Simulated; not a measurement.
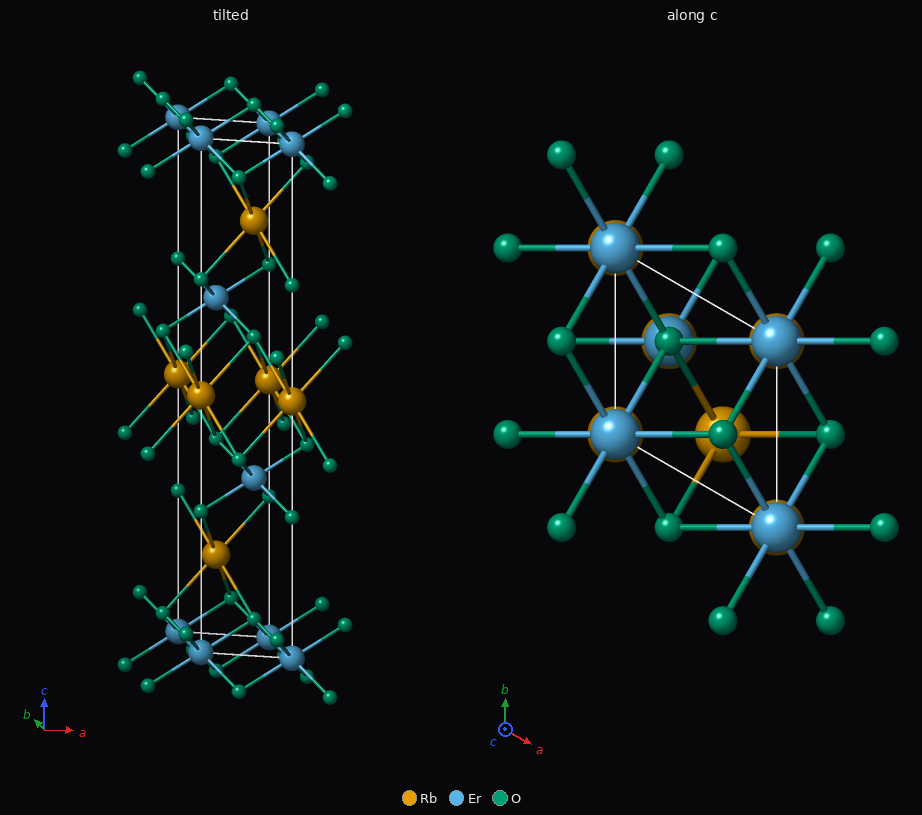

Shown here is a ball-and-stick view of the crystal, taken slightly off an axis and along the c axis. Thin lines show the conventional unit cell, with boundary atoms drawn in all their periodic places. Some atoms of the next cells are drawn as well.

Cell dimensions are a = 3.40 Å, b = 3.40 Å, c = 18.95 Å, α = 90.00°, β = 90.00°, γ = 120.00°.

A stick is drawn for Er–O up to 2.84 Å, O–Rb up to 3.57 Å (cut-off distances).

The composition is RbErO$_{2}$.

Question: Lattice type?

Answer: Rhombohedral (trigonal R) lattice; the crystal system is trigonal.

Question: State the space group and its number.

Answer: R-3m (No. 166), with Rb on 3b, Er on 3a and O on 6c.

Question: What does the coordination shell of Rb look like?

Answer: Six O at about 2.8 Å.

Question: What kind of network do the bonds form?

Answer: With all bonds counted the structure is a three-dimensional framework. Leaving out the bonds to Rb, what remains is ErO2 layers parallel to (001).

It goes back to a structure type known for this compound. The cell was then strained or its atoms displaced on purpose. It was set up as input for a calculation with the program.

Cost: the PBEsol fixed-volume relaxation behind this (4 atoms in its input) was stopped at its time limit after 50 s of wall time on 4 threads (processor not recorded). The program was a development build.
